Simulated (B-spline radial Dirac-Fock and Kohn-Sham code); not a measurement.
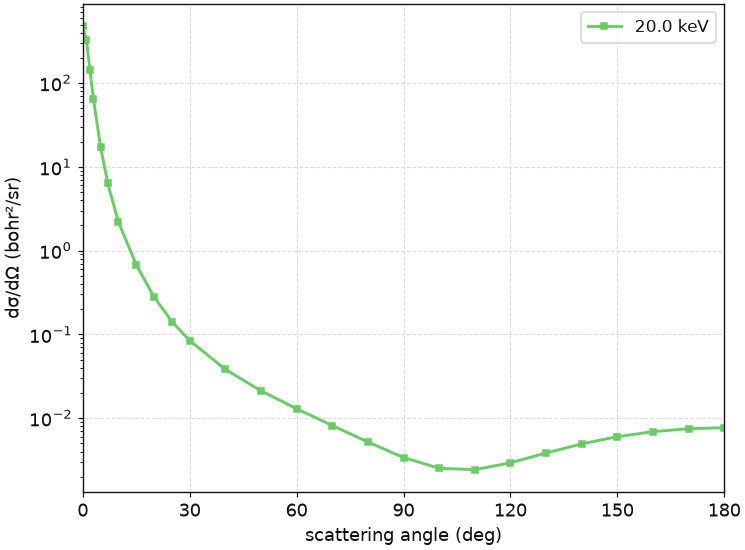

**Figure.** Differential cross section for elastic electron scattering against angle at 20.0 keV, computed at the marked angles. The figure is for the hassium atom. Method: Dirac partial waves in the static Dirac–Fock field with Furness–McCarthy exchange, no polarisation or absorption (computed with a B-spline radial code).

At 20.0 keV the cross section is 480 bohr²/sr at 0°, 0.0034 at 90° and 0.0077 at 180°, with a minimum near 110°; the integral is 2.77 bohr².
